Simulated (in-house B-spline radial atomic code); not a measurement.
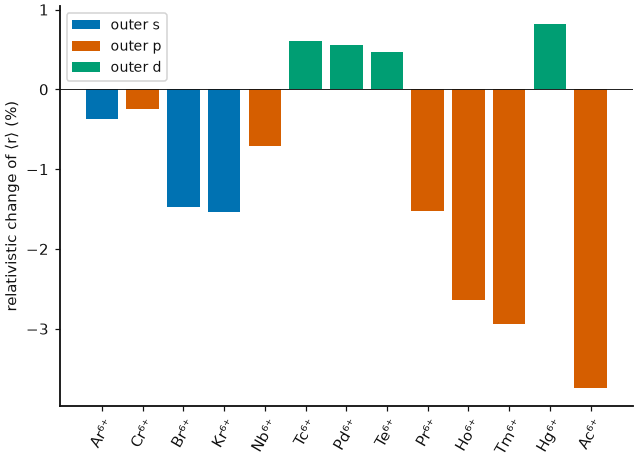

The effect of relativity on the mean radius of the outermost shell, taken as the one with the largest non-relativistic radius (j-weighted means). The figure is for Ar⁶⁺, Cr⁶⁺, Br⁶⁺, Kr⁶⁺, Nb⁶⁺, Tc⁶⁺, Pd⁶⁺, Te⁶⁺, Pr⁶⁺, Ho⁶⁺, Tm⁶⁺, Hg⁶⁺ and Ac⁶⁺. Level of theory: Hartree–Fock, non-relativistic against Dirac–Coulomb; calculated with a B-spline radial code.

Q: Does any expand?

A: Yes, most in Hg⁶⁺ (5d, 1.25 to 1.26 bohr, 0.82 %): contracted inner s and p shells screen it better.

Q: Which outermost shell contracts most?

A: Ac⁶⁺ (6p, 1.86 to 1.79 bohr, −3.7 %).
